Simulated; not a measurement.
# Atoms in AgF

AgF, cubic, space group Pm3̄m (No. 221); a = 2.902 Å. The picture shows the structure after relaxing cell and atoms with LDA.

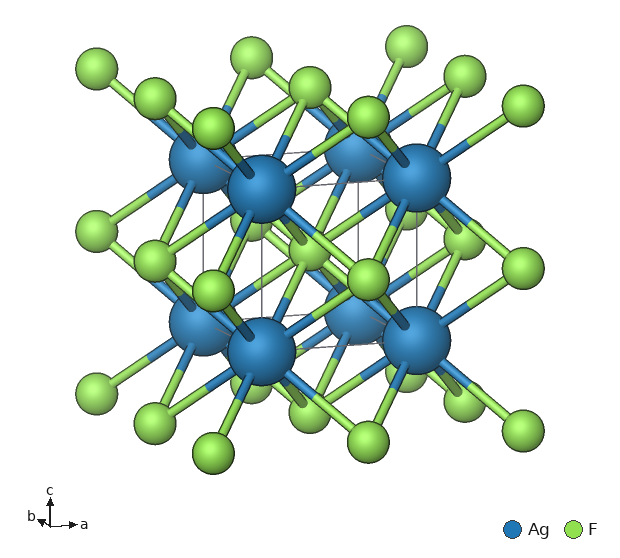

Atoms beyond the cell are drawn where they complete the neighbours of those inside.

## Questions

1. By how many F atoms is Ag surrounded, and in which shape?
2. And seen from F: to which atoms is it bound?
3. Which formula do these two numbers give?

## Answers

1. Eight F, at the corners of a regular cube, 2.51 Å away.
2. To eight Ag.
3. Each Ag has 8 bonds to F and each F has 8 to Ag, so there is 8/8 = 1 F for each Ag: AgF.

This arrangement was built for the calculation; it isn't taken from a measured crystal.

The run (cell relaxation, LDA, AgF, 2 atoms, k-mesh 12×12×12, cutoff 420 eV) took 6.6 s on 4 threads of Arm Neoverse N1, shared host.
